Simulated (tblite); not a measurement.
## Geometry relaxation of C$_{3}$H$_{12}$O$_{3}$Si$_{3}$ (part 1 of 2)

System: C$_{3}$H$_{12}$O$_{3}$Si$_{3}$.
Method: GFN2-xTB geometry optimisation, gas phase (tblite 0.8.0).

It belongs to a series of runs on one base structure; here: H on C replaced by OC2H5.

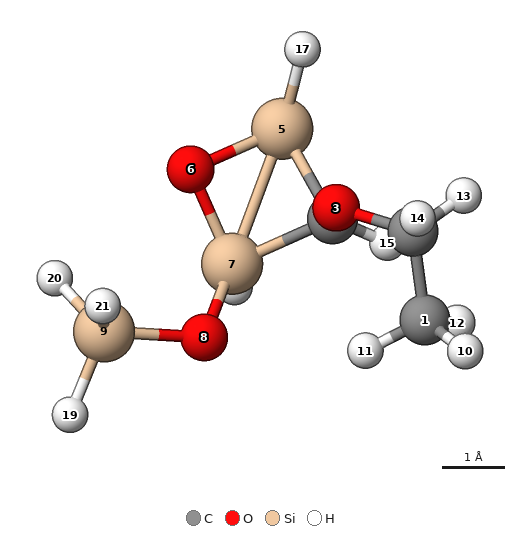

Figure 1. The starting structure (ball-and-stick view, seen at a tilt; atoms are numbered from 1 in the order of the input). Bond lengths as drawn: C–C 1.50 Å, C–H 1.10 to 1.12 Å, C–O 1.38 to 1.40 Å, C–Si 1.87 Å, H–Si 1.46 to 1.47 Å, O–Si 1.70 to 1.71 Å and Si–Si 2.37 Å.

The input:
```
{"job": {"kind": "relax", "xc": "GFN2-xTB", "basis": "xTB"}, "charge": 0, "multiplicity": 1}
C     -2.105300     1.414700    -0.447700
C     -2.253700     0.480400     0.712400
O     -1.007800    -0.127000     0.929400
C     -0.599400    -0.827700    -0.192200
Si     0.111100    -2.482000     0.304600
O      1.541000    -1.644000     0.733600
Si     1.217400    -0.563500    -0.534100
O      1.606900     1.075300    -0.264300
Si     3.042000     1.291900     0.627200
H     -2.818200     2.278100    -0.372000
H     -1.066800     1.754900    -0.527000
H     -2.372100     0.842600    -1.373200
H     -3.036400    -0.282000     0.447700
H     -2.616000     0.984500     1.634000
H     -1.269100    -0.833400    -1.060800
H      0.271600    -3.329000    -0.888800
H     -0.573000    -3.141600     1.415000
H      1.576000    -1.130800    -1.829500
H      3.824200     2.340900    -0.041000
H      3.856600     0.079400     0.724700
H      2.662000     1.835200     1.942500
```

The first line tells a small driver script what to run in tblite; the rest is the geometry in Å.

Run as:
```bash
OMP_NUM_THREADS=1 python <driver script> task.json out
```

Output:
```
step      E/eV     max force
  0    -817.52022    3.083
  1    -817.91858    1.727
  2    -818.07885    1.084
  3    -818.18647    0.958
  4    -818.31513    0.790
  5    -818.39111    0.635
  6    -818.45322    0.674
  7    -818.49525    0.511
  8    -818.53417    0.385
  9    -818.57463    0.441
 10    -818.61802    0.568
 11    -818.66449    0.610
 12    -818.71018    0.484
 13    -818.74309    0.382
 14    -818.76099    0.349
 15    -818.77734    0.300
 16    -818.79606    0.289
 17    -818.81285    0.288
 18    -818.82746    0.245
 19    -818.83970    0.224
 20    -818.84946    0.215
 21    -818.85824    0.204
 22    -818.86674    0.298
 23    -818.87421    0.318
 24    -818.88020    0.218
 25    -818.88499    0.149
 26    -818.88983    0.145
 27    -818.89626    0.247
 28    -818.90436    0.256
 29    -818.91262    0.206
 30    -818.91948    0.188
 31    -818.92552    0.208
 32    -818.93201    0.263
 33    -818.93845    0.203
 34    -818.94314    0.191
 35    -818.94842    0.205
 36    -818.95275    0.122
 37    -818.95768    0.138
 38    -818.96062    0.140
 39    -818.96446    0.161
 40    -818.96761    0.163
 41    -818.97127    0.129
 42    -818.97474    0.128
 43    -818.97768    0.133
 44    -818.98007    0.115
 45    -818.98204    0.146
 46    -818.98385    0.113
 47    -818.98555    0.088
 48    -818.98702    0.090
 49    -818.98865    0.094
 50    -818.99060    0.096
 51    -818.99257    0.110
 52    -818.99460    0.107
 53    -818.99684    0.110
 54    -818.99954    0.151
 55    -819.00231    0.141
 56    -819.00469    0.116
 57    -819.00668    0.117
 58    -819.00848    0.107
 59    -819.01035    0.115
 60    -819.01323    0.163
 61    -819.01693    0.150
 62    -819.02100    0.169
 63    -819.02496    0.168
 64    -819.02879    0.162
 65    -819.03265    0.195
 66    -819.03530    0.191
 67    -819.03839    0.207
 68    -819.04088    0.097
 69    -819.04307    0.118
 70    -819.04505    0.145
 71    -819.04768    0.114
 72    -819.04952    0.102
 73    -819.05095    0.102
 74    -819.05228    0.099
 75    -819.05404    0.111
 76    -819.05619    0.109
 77    -819.05845    0.102
 78    -819.06037    0.086
 79    -819.06182    0.076
 80    -819.06306    0.091
 81    -819.06442    0.094
 82    -819.06616    0.123
 83    -819.06877    0.165
 84    -819.07192    0.138
 85    -819.07500    0.138
 86    -819.07788    0.123
 87    -819.08136    0.171
 88    -819.08557    0.221
 89    -819.09042    0.172
 90    -819.09495    0.189
 91    -819.09914    0.125
 92    -819.10249    0.151
 93    -819.10618    0.136
 94    -819.10908    0.145
 95    -819.11167    0.138
 96    -819.11398    0.125
 97    -819.11623    0.101
 98    -819.11805    0.074
 99    -819.11899    0.078
100    -819.12027    0.066
101    -819.12142    0.076
102    -819.12263    0.073
103    -819.12347    0.067
104    -819.12419    0.061
105    -819.12496    0.061
106    -819.12592    0.067
107    -819.12715    0.082
108    -819.12867    0.085
109    -819.13034    0.087
110    -819.13186    0.092
111    -819.13320    0.082
112    -819.13442    0.098
113    -819.13569    0.102
114    -819.13671    0.063
115    -819.13722    0.048
116    -819.13754    0.035
117    -819.13785    0.048
118    -819.13826    0.063
119    -819.13880    0.060
120    -819.13936    0.046
121    -819.13974    0.046
122    -819.13996    0.045
123    -819.14013    0.036
124    -819.14028    0.033
125    -819.14045    0.035
126    -819.14061    0.035
127    -819.14079    0.037
128    -819.14098    0.036
129    -819.14119    0.034
130    -819.14144    0.035
131    -819.14169    0.044
132    -819.14194    0.043
133    -819.14217    0.034
134    -819.14240    0.040
135    -819.14269    0.056
136    -819.14309    0.069
137    -819.14361    0.060
138    -819.14414    0.052
139    -819.14464    0.041
140    -819.14511    0.047
141    -819.14560    0.055
142    -819.14607    0.051
143    -819.14653    0.046
144    -819.14694    0.041
145    -819.14738    0.044
146    -819.14768    0.045
147    -819.14813    0.052
148    -819.14852    0.053
149    -819.14891    0.046
150    -819.14930    0.048
151    -819.14970    0.052
152    -819.15010    0.036
153    -819.15056    0.039
154    -819.15099    0.034
155    -819.15132    0.037
156    -819.15157    0.038
157    -819.15183    0.031
158    -819.15220    0.028
159    -819.15251    0.029
160    -819.15277    0.029
161    -819.15294    0.024
162    -819.15307    0.023
163    -819.15320    0.023
164    -819.15334    0.035
165    -819.15347    0.034
166    -819.15356    0.021
167    -819.15363    0.016
168    -819.15369    0.017
169    -819.15375    0.020
170    -819.15379    0.014
171    -819.15382    0.010
172    -819.15384    0.011
173    -819.15387    0.015
174    -819.15389    0.015
175    -819.15393    0.013
176    -819.15396    0.014
177    -819.15400    0.017
178    -819.15404    0.020
179    -819.15408    0.020
180    -819.15414    0.018
181    -819.15420    0.017
182    -819.15428    0.023
183    -819.15437    0.028
184    -819.15446    0.022
185    -819.15453    0.015
186    -819.15459    0.017
187    -819.15466    0.018
188    -819.15473    0.015
189    -819.15478    0.015
190    -819.15484    0.014
191    -819.15490    0.022
192    -819.15496    0.028
193    -819.15502    0.024
194    -819.15506    0.017
195    -819.15509    0.017
196    -819.15512    0.017
197    -819.15515    0.016
198    -819.15518    0.014
199    -819.15520    0.015
200    -819.15523    0.016
201    -819.15527    0.016
202    -819.15530    0.013
203    -819.15533    0.014
204    -819.15537    0.014
205    -819.15542    0.014
206    -819.15546    0.012
207    -819.15548    0.008
```

Trajectory as extended XYZ (Å, eV, eV/Å), 11 of the 208 frames kept, from step=0 to step=207:
```
21
Properties=species:S:1:pos:R:3:forces:R:3 step=0 energy=-817.52022
C    -2.1053    1.4147   -0.4477   -1.1570   1.0330  -1.4340
C    -2.2537    0.4804    0.7124   -0.7160  -0.3470   0.5220
O    -1.0078   -0.1270    0.9294   -0.9470   0.2310   1.0820
C    -0.5994   -0.8277   -0.1922   -0.1680  -0.8440  -1.8200
Si    0.1111   -2.4820    0.3046   -0.1120  -1.3270   1.3990
O     1.5410   -1.6440    0.7336   -0.6670  -0.2730  -1.6210
Si    1.2174   -0.5635   -0.5341    0.8980   2.8700   0.6780
O     1.6069    1.0753   -0.2643    1.4400  -2.4320   0.5000
Si    3.0420    1.2919    0.6272   -0.7310   0.5190  -0.1760
H    -2.8182    2.2781   -0.3720    0.7630  -0.6630  -0.1210
H    -1.0668    1.7549   -0.5270   -0.4210   0.1020   0.0570
H    -2.3721    0.8426   -1.3732    0.2970   0.8540   0.5070
H    -3.0364   -0.2820    0.4477    0.4360   0.1760   0.3400
H    -2.6160    0.9845    1.6340    0.6240  -0.2410  -0.3140
H    -1.2691   -0.8334   -1.0608   -0.0840   0.1750   0.5150
H     0.2716   -3.3290   -0.8888    0.1650   0.0590   0.2940
H    -0.5730   -3.1416    1.4150    0.4190   0.1540  -0.0570
H     1.5760   -1.1308   -1.8295    0.4250   0.2600   0.1170
H     3.8242    2.3409   -0.0410   -0.2230  -0.1620  -0.2100
H     3.8566    0.0794    0.7247   -0.1540   0.0910  -0.0520
H     2.6620    1.8352    1.9425   -0.0860  -0.2370  -0.2060
21
Properties=species:S:1:pos:R:3:forces:R:3 step=21 energy=-818.85824
C    -2.2175    1.5679   -0.4834    0.0050   0.0300  -0.0530
C    -2.3379    0.5301    0.6249    0.1090  -0.1500   0.0280
O    -1.2141   -0.2969    0.8092    0.1500  -0.0220   0.0940
C    -0.6772   -1.0211   -0.3067    0.0520   0.0790   0.0290
Si    0.1167   -2.6653    0.3504   -0.1560   0.1300  -0.0200
O     1.5875   -1.9217    0.2357    0.0700  -0.1080   0.0190
Si    1.1757   -0.5722   -0.6337    0.0450   0.0850   0.0190
O     1.8183    0.7550   -0.0016    0.0440  -0.0210   0.0750
Si    3.1562    1.3091    0.7534    0.0470   0.0660   0.0330
H    -2.9409    2.3571   -0.3105   -0.0760   0.0610  -0.0210
H    -1.2229    2.0015   -0.4907    0.0950  -0.0010   0.0310
H    -2.4179    1.1260   -1.4536    0.0570  -0.0120  -0.1160
H    -3.2293   -0.0942    0.4529   -0.0540   0.0180  -0.0040
H    -2.4413    1.0405    1.5898   -0.0300  -0.1020  -0.0400
H    -1.3725   -1.0452   -1.1486    0.0110  -0.0160   0.1150
H     0.1303   -3.7362   -0.6314   -0.0720  -0.0900  -0.0570
H    -0.1745   -3.0410    1.7166    0.0240   0.0540   0.0550
H     1.7492   -0.7499   -1.9540   -0.0880   0.0110  -0.1600
H     3.6646    2.3435   -0.1576   -0.0670  -0.0700   0.0450
H     4.1774    0.2744    0.9635   -0.1750   0.0670  -0.0470
H     2.6612    1.8556    2.0161    0.0090  -0.0110  -0.0270
21
Properties=species:S:1:pos:R:3:forces:R:3 step=41 energy=-818.97127
C    -2.1340    1.5851   -0.4882    0.0440   0.0150   0.0540
C    -2.2957    0.5153    0.5932   -0.0290  -0.0300  -0.0290
O    -1.1352   -0.2254    0.8593    0.0030   0.0470   0.0980
C    -0.6348   -1.0096   -0.2233   -0.0530   0.0230   0.0300
Si    0.1048   -2.6884    0.3676    0.0540  -0.0160  -0.0410
O     1.5719   -2.1423   -0.1897    0.0490   0.0780   0.0090
Si    1.1744   -0.6168   -0.7316    0.0260  -0.0560  -0.0010
O     1.8374    0.5595    0.1311    0.0210  -0.0360  -0.0180
Si    3.1053    1.3156    0.8143   -0.0420   0.0250   0.0230
H    -2.9347    2.3144   -0.3947   -0.0190  -0.0370  -0.0870
H    -1.1825    2.0906   -0.3512    0.0530   0.0340   0.0060
H    -2.1545    1.1503   -1.4866   -0.0030   0.0440   0.0700
H    -3.1071   -0.1738    0.3147   -0.1280   0.0100  -0.0160
H    -2.5512    0.9876    1.5480    0.0440  -0.0330  -0.0390
H    -1.3660   -1.0613   -1.0289   -0.0610  -0.0250  -0.0430
H    -0.2105   -3.8669   -0.4331   -0.0200   0.0400   0.0560
H     0.0909   -2.8403    1.8126    0.0500  -0.0250  -0.0350
H     1.5730   -0.5017   -2.1225    0.0010  -0.0260  -0.0090
H     3.4739    2.3562   -0.1455    0.0660  -0.0190  -0.0400
H     4.1793    0.3534    1.0547   -0.0190   0.0420  -0.0190
H     2.5865    1.9154    2.0403   -0.0370  -0.0570   0.0330
21
Properties=species:S:1:pos:R:3:forces:R:3 step=62 energy=-819.02100
C    -2.0109    1.6371   -0.4622    0.0220  -0.1000   0.0440
C    -2.3178    0.5431    0.5625   -0.0470  -0.0110   0.0430
O    -1.2159   -0.2499    0.9289   -0.0010   0.0420  -0.0770
C    -0.6583   -1.0390   -0.1172   -0.0510  -0.0450   0.0090
Si    0.1910   -2.6969    0.4130   -0.0600   0.1480  -0.0560
O     1.5278   -2.1722   -0.4105    0.0770   0.0030  -0.0380
Si    1.0833   -0.6216   -0.8225    0.0350  -0.0370  -0.0180
O     1.8859    0.4857    0.0072    0.0080   0.0290  -0.0420
Si    3.0328    1.2959    0.8232   -0.0110   0.0460  -0.0130
H    -2.8914    2.2639   -0.6050    0.1400  -0.0260   0.0680
H    -1.1711    2.2321   -0.1115   -0.0710   0.0740  -0.0080
H    -1.7364    1.2017   -1.4201   -0.0010  -0.0260  -0.0110
H    -3.1365   -0.0984    0.1934    0.0530  -0.0040  -0.0800
H    -2.6478    0.9908    1.5031   -0.0050   0.0850   0.0290
H    -1.4045   -1.1853   -0.9064   -0.0430  -0.0550   0.0350
H    -0.3417   -3.8628   -0.2754    0.0410  -0.0720   0.0260
H     0.5278   -2.8296    1.8154   -0.0430  -0.0470   0.0650
H     1.3403   -0.4647   -2.2415   -0.0160   0.0410  -0.0100
H     3.4231    2.3794   -0.0863    0.0260  -0.0610   0.0420
H     4.1446    0.3959    1.1356   -0.0600   0.0380  -0.0300
H     2.3666    1.8120    2.0167    0.0070  -0.0220   0.0220
21
Properties=species:S:1:pos:R:3:forces:R:3 step=83 energy=-819.06877
C    -1.8369    1.6717   -0.4176   -0.0060  -0.0310   0.0150
C    -2.2770    0.5692    0.5438    0.0170  -0.0320   0.0310
O    -1.2499   -0.2890    0.9755    0.0400   0.0060   0.0480
C    -0.6913   -1.0977   -0.0519    0.0220   0.1330  -0.0960
Si    0.2847   -2.6688    0.4716    0.0960  -0.0720   0.0220
O     1.5642   -2.0746   -0.4152   -0.0730  -0.0250   0.0320
Si    0.9764   -0.5974   -0.8948   -0.0950  -0.0080  -0.0440
O     1.8171    0.6268   -0.2931    0.0070  -0.0250  -0.0080
Si    2.8776    1.2523    0.7703   -0.0490   0.0200   0.0930
H    -2.7137    2.2362   -0.7263    0.0500   0.0450   0.0030
H    -1.1271    2.3372    0.0670    0.0000  -0.0190  -0.0130
H    -1.3611    1.2454   -1.2991   -0.0280   0.0140   0.0280
H    -3.0733   -0.0302    0.0714   -0.0150   0.0160  -0.0240
H    -2.6740    1.0110    1.4620   -0.0170   0.0120   0.0040
H    -1.4782   -1.3361   -0.7789   -0.0210  -0.0220  -0.0480
H    -0.1672   -3.8951   -0.1732    0.0180  -0.0100  -0.0130
H     0.6475   -2.8213    1.8675    0.0380   0.0530   0.0310
H     1.0328   -0.4407   -2.3350    0.0290  -0.0550  -0.0530
H     3.4236    2.3976    0.0477   -0.0080   0.0320  -0.0330
H     3.9163    0.2828    1.1038   -0.0030  -0.0500  -0.0140
H     2.1004    1.6378    1.9450   -0.0010   0.0180   0.0370
```

The GFN2-xTB geometry optimisation behind this (21 atoms in its input) took 4 s (wall time) on one thread of Intel Xeon Platinum 8259CL, with a peak memory of 0.19 GiB. The host was shared with other jobs, which can slow a run.
